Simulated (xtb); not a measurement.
## Frequency calculation, with input and output: C3H9MoO4 (part 1 of 2)

The run: frequency calculation of C3H9MoO4 (MoO(OMe)3), multiplicity 2, SMILES C[O][Mo](=[O])([O]C)[O]C. Method and program: GFN2-xTB (xtb 6.7.1).

The geometry was optimised with GFN2-xTB.

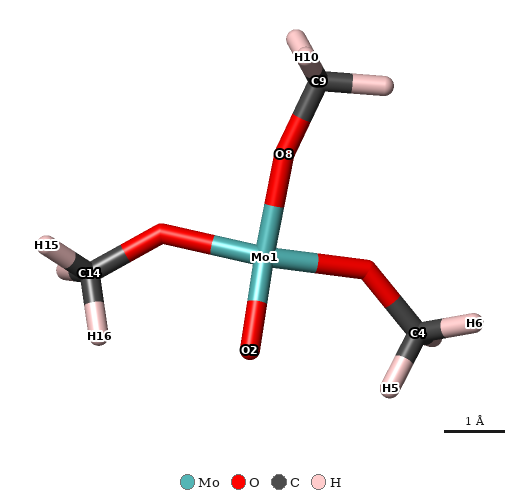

Fig. 1: The input geometry (stick view, seen at a tilt; atoms are numbered from 1 in the order of the input). Sticks mark near contacts.

Input (mol.xyz)
```
17
MoO(OMe)3
Mo    -0.07305    -0.28530     0.27471
O      0.08619    -1.65594     1.17388
O      1.68079    -0.14630    -0.11639
C      2.81587    -0.94295    -0.01050
H      2.58380    -1.82309     0.61074
H      3.62546    -0.36225     0.45257
H      3.14712    -1.26890    -1.00667
O     -0.22455     1.42664    -0.12959
C     -0.00568     2.76452    -0.37059
H     -0.40504     3.37834     0.44880
H     -0.50659     3.06489    -1.30067
H      1.07377     2.95728    -0.46756
O     -1.82216    -0.48480    -0.05167
C     -2.79858    -1.46235     0.09306
H     -3.67549    -1.03088     0.59471
H     -2.39100    -2.29008     0.69663
H     -3.11085    -1.83885    -0.89147
```

File xtb.inp
```
$hess
   step=0.05
$end
```

Run on 1 thread of Intel Xeon @ 2.50GHz (Skylake/Cascade Lake), 189 GiB of memory available, shared host.

Launched with:
```bash
xtb mol.xyz --uhf 1 --input xtb.inp --gfn2 --hess > out.txt
```

What the program printed
```
* xtb version 6.7.1
   ID    Z sym.   atoms
    1   42 Mo     1
    2    8 O      2, 3, 8, 13
    3    6 C      4, 9, 14
    4    1 H      5-7, 10-12, 15-17

           -------------------------------------------------
          |                Calculation Setup                |
           -------------------------------------------------

          program call               : xtb mol.xyz --uhf 1 --input xtb.inp --gfn2 --hess
          coordinate file            : mol.xyz
          omp threads                :                     1

           -------------------------------------------------
          |                 G F N 2 - x T B                 |
           -------------------------------------------------

      * Hamiltonian:
        H0-scaling (s, p, d)           1.850000    2.230000    2.230000
        zeta-weighting                 0.500000
      * Dispersion:
        s8                             2.700000
        a1                             0.520000
        a2                             5.000000
        s9                             5.000000
      * Repulsion:
        kExp                           1.500000    1.000000
        rExp                           1.000000
      * Coulomb:
        alpha                          2.000000
        third order                    shell-resolved
        anisotropic                    true
        a3                             3.000000
        a5                             4.000000
        cn-shift                       1.200000
        cn-exp                         4.000000
        max-rad                        5.000000

          ...................................................
          :                      SETUP                      :
          :.................................................:
          :  # basis functions                  47          :
          :  # atomic orbitals                  46          :
          :  # shells                           26          :
          :  # electrons                        51          :
          :  max. iterations                   250          :
          :  Hamiltonian                  GFN2-xTB          :
          :  restarted?                      false          :
          :  GBSA solvation                  false          :
          :  PC potential                    false          :
          :  electronic temp.          300.0000000     K    :
          :  accuracy                    1.0000000          :
          :  -> integral cutoff          0.2500000E+02      :
          :  -> integral neglect         0.1000000E-07      :
          :  -> SCF convergence          0.1000000E-05 Eh   :
          :  -> wf. convergence          0.1000000E-03 e    :
          :  Broyden damping             0.4000000          :
          :  net charge                          0          :
          :  unpaired electrons                  1          :
          ...................................................

 iter      E             dE          RMSdq      gap      omega  full diag
   1    -28.9416002 -0.289416E+02  0.100E+01    2.53       0.0  T
   2    -29.2409072 -0.299307E+00  0.731E+00    1.23       1.0  T
   3    -29.5985662 -0.357659E+00  0.594E+00    2.15       1.0  T
   4    -29.5983046  0.261578E-03  0.384E+00    2.33       1.0  T
   5    -29.6057184 -0.741386E-02  0.542E+00    2.96       1.0  T
   6    -29.5806563  0.250621E-01  0.490E+00    2.92       1.0  T
   7    -29.6200123 -0.393560E-01  0.264E+00    2.51       1.0  T
   8    -29.6247317 -0.471940E-02  0.158E+00    2.58       1.0  T
   9    -29.6272679 -0.253613E-02  0.423E-01    2.67       1.0  T
  10    -29.6274103 -0.142437E-03  0.130E-01    2.71       1.0  T
  11    -29.6273775  0.327922E-04  0.169E-01    2.69       1.0  T
  12    -29.6274240 -0.464530E-04  0.123E-02    2.70       2.0  T
  13    -29.6274239  0.902870E-07  0.145E-02    2.70       1.7  T
  14    -29.6274242 -0.285416E-06  0.486E-03    2.70       5.0  T
  15    -29.6274242 -0.204331E-07  0.639E-04    2.70      38.0  T
  16    -29.6274242 -0.238353E-08  0.130E-04    2.70     187.0  T

   *** convergence criteria satisfied after 16 iterations ***

         #    Occupation            Energy/Eh            Energy/eV
      -------------------------------------------------------------
         1        2.0000           -0.7098175             -19.3151
       ...           ...                  ...                  ...
        20        2.0000           -0.4297379             -11.6938
        21        2.0000           -0.4227570             -11.5038
        22        2.0000           -0.4171752             -11.3519
        23        2.0000           -0.4136222             -11.2552
        24        2.0000           -0.3957848             -10.7699
        25        2.0000           -0.3938283             -10.7166
        26        1.0000           -0.3420201              -9.3068 (HOMO)
        27                         -0.2426551              -6.6030 (LUMO)
        28                         -0.2061780              -5.6104
        29                         -0.1740080              -4.7350
        30                         -0.0468659              -1.2753
        31                          0.0655851               1.7847
       ...                                ...                  ...
        46                          0.6947723              18.9057
      -------------------------------------------------------------
                  HL-Gap            0.0993649 Eh            2.7039 eV
             Fermi-level           -0.3301022 Eh           -8.9825 eV

 SCC (total)                   0 d,  0 h,  0 min,  0.040 sec
 SCC setup                      ...        0 min,  0.000 sec (  0.639%)
 Dispersion                     ...        0 min,  0.000 sec (  0.527%)
 classical contributions        ...        0 min,  0.000 sec (  0.159%)
 integral evaluation            ...        0 min,  0.005 sec ( 11.851%)
 iterations                     ...        0 min,  0.023 sec ( 57.779%)
 molecular gradient             ...        0 min,  0.011 sec ( 27.902%)
 printout                       ...        0 min,  0.000 sec (  1.031%)

         :::::::::::::::::::::::::::::::::::::::::::::::::::::
         ::                     SUMMARY                     ::
         :::::::::::::::::::::::::::::::::::::::::::::::::::::
         :: total energy             -29.412234658336 Eh    ::
         :: gradient norm              0.000035154789 Eh/a0 ::
         :: HOMO-LUMO gap              2.703857865488 eV    ::
         ::.................................................::
         :: SCC energy               -29.627395313205 Eh    ::
         :: -> isotropic ES            0.147279622265 Eh    ::
         :: -> anisotropic ES          0.003940915679 Eh    ::
         :: -> anisotropic XC          0.005000289166 Eh    ::
         :: -> dispersion             -0.011451607908 Eh    ::
         :: repulsion energy           0.215160654869 Eh    ::
         :: add. restraining           0.000000000000 Eh    ::
         :: total charge               0.000000000000 e     ::
         :::::::::::::::::::::::::::::::::::::::::::::::::::::

           -------------------------------------------------
          |                Numerical Hessian                |
           -------------------------------------------------
step length          :   0.05000
SCC accuracy         :   0.30000
Hessian scale factor :   1.00000
frozen atoms in %    :   0.00000    0
RMS gradient         :   0.00004
estimated CPU  time      0.04 min

writing file <hessian>.

 projected vibrational frequencies (cm⁻¹)
eigval :       -0.00    -0.00    -0.00     0.00     0.00     0.00
eigval :       19.70    49.54    71.49    91.02    97.99   119.19
eigval :      140.51   150.57   171.78   245.03   282.84   303.71
eigval :      329.57   386.30   392.71   473.57   482.70   907.77
eigval :     1095.07  1103.17  1117.38  1119.37  1125.83  1126.33
eigval :     1129.77  1133.41  1168.59  1380.19  1381.97  1399.49
eigval :     1445.14  1446.50  1451.36  1452.76  1460.22  1462.69
eigval :     2835.80  2841.85  2865.44  2872.66  2872.76  2881.34
eigval :     2887.77  2890.27  2902.61
           -------------------------------------------------
          |                Property Printout                |
           -------------------------------------------------

    * Orbital Energies and Occupations

         #    Occupation            Energy/Eh            Energy/eV
      -------------------------------------------------------------
         1        2.0000           -0.7098182             -19.3151
       ...           ...                  ...                  ...
        14        2.0000           -0.5287086             -14.3869
        15        2.0000           -0.5240353             -14.2597
        16        2.0000           -0.5229157             -14.2293
        17        2.0000           -0.4469831             -12.1630
        18        2.0000           -0.4441133             -12.0849
        19        2.0000           -0.4359220             -11.8620
        20        2.0000           -0.4297386             -11.6938
        21        2.0000           -0.4227578             -11.5038
        22        2.0000           -0.4171759             -11.3519
        23        2.0000           -0.4136230             -11.2553
        24        2.0000           -0.3957857             -10.7699
        25        2.0000           -0.3938291             -10.7166
        26        1.0000           -0.3420203              -9.3068 (HOMO)
        27                         -0.2426554              -6.6030 (LUMO)
        28                         -0.2061783              -5.6104
        29                         -0.1740084              -4.7350
        30                         -0.0468663              -1.2753
        31                          0.0655845               1.7846
        32                          0.0748374               2.0364
        33                          0.0826680               2.2495
        34                          0.1220949               3.3224
        35                          0.1270524               3.4573
        36                          0.1524245               4.1477
        37                          0.1799115               4.8956
       ...                                ...                  ...
        46                          0.6947720              18.9057
      -------------------------------------------------------------
                  HL-Gap            0.0993649 Eh            2.7039 eV
             Fermi-level           -0.3301026 Eh           -8.9825 eV

     #   Z          covCN         q      C6AA      α(0)
     1  42 Mo       3.426     1.020   341.242    44.445
     2   8 O        0.804    -0.578    25.607     6.783
     3   8 O        1.655    -0.396    20.781     6.154
     4   6 C        3.712     0.052    19.830     6.363
     5   1 H        0.923     0.081     1.970     2.195
     6   1 H        0.923     0.065     2.143     2.290
     7   1 H        0.923     0.061     2.188     2.313
     8   8 O        1.656    -0.408    20.996     6.186
     9   6 C        3.651     0.069    19.727     6.379
    10   1 H        0.923     0.053     2.280     2.362
    11   1 H        0.923     0.055     2.255     2.348
    12   1 H        0.923     0.053     2.282     2.362
    13   8 O        1.655    -0.391    20.674     6.138
    14   6 C        3.713     0.052    19.823     6.362
    15   1 H        0.923     0.067     2.118     2.276
    16   1 H        0.923     0.081     1.965     2.192
    17   1 H        0.923     0.062     2.172     2.305

 Mol. C6AA /au·bohr⁶  :       3921.669601
 Mol. C8AA /au·bohr⁸  :     153427.256992
 Mol. α(0) /au        :        109.452188

Wiberg/Mayer (AO) data.
largest (>0.10) Wiberg bond orders for each atom

 ---------------------------------------------------------------------------
     #   Z sym  total        # sym  WBO       # sym  WBO       # sym  WBO
```

Cost: the xtb run behind this (17 atoms in its input) took 3 s (wall time) on one thread of Intel Xeon at 2.5 GHz (Skylake/Cascade Lake). The machine was shared, so the time is rough.
